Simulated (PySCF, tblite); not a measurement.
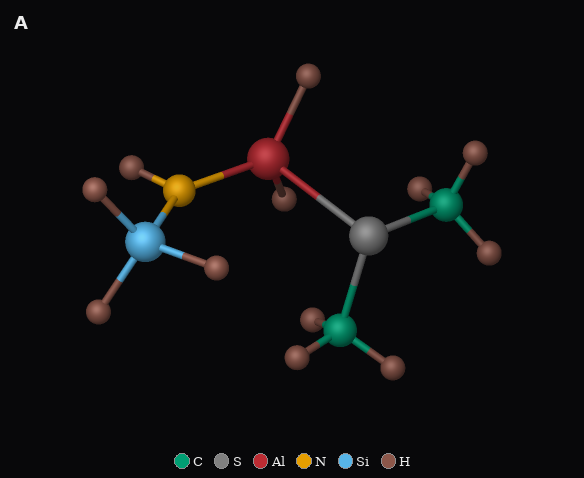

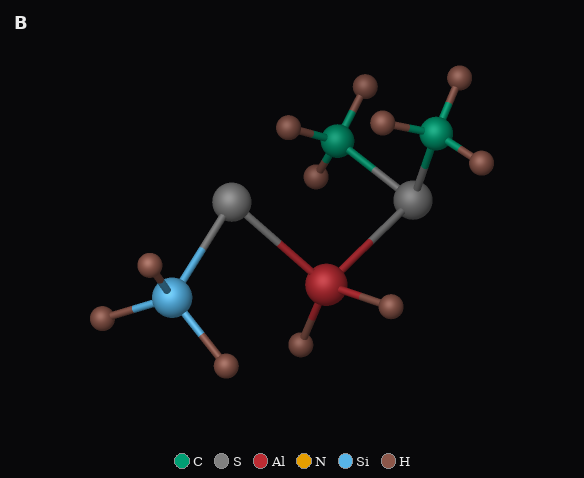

Two related species, optimised with GFN2-xTB; properties computed with PySCF 2.14.0. Both: charge 0, singlet.

Identify both.

A is C2H12AlNSSi, B is C2H11AlS2Si.

Compare them. With PBE0/pcSseg-1: dipole moment (D), HOMO–LUMO gap (eV), HOMO energy (Kohn–Sham orbital) (eV), shielding of Si (ppm), Hirshfeld charge of Si (e), IAO charge of Si (e). With GFN2-xTB: mean Si–H length (Å).

```json
{"quantity": "dipole moment (D)", "A": "3.31", "B": "3.78"}
{"quantity": "HOMO–LUMO gap (eV)", "A": "6.43", "B": "6.68"}
{"quantity": "HOMO energy (Kohn–Sham orbital) (eV)", "A": "−6.45", "B": "−6.68"}
{"quantity": "shielding of Si (ppm)", "A": "406.4", "B": "418.3"}
{"quantity": "Hirshfeld charge of Si (e)", "A": "0.33", "B": "0.29"}
{"quantity": "IAO charge of Si (e)", "A": "0.75", "B": "0.57"}
{"quantity": "mean Si–H length (Å)", "A": "1.469", "B": "1.457"}
```

Each is one conformer, and GFN2-xTB frequency runs at these geometries show minima.

The geometry is semi-empirical. Around Al, Si such bond lengths and angles can be off by a tenth of an ångström or more and by several degrees, and values that hang on the shape move with them.

Wall times with 17 to 18 atoms in the input: PBE0/pcSseg-1 NMR shielding in PySCF (2 runs), 45 to 47 s each. They ran on one thread of Arm Neoverse N1. The times give a sense of scale. The hosts were shared with other jobs, which can slow a run.
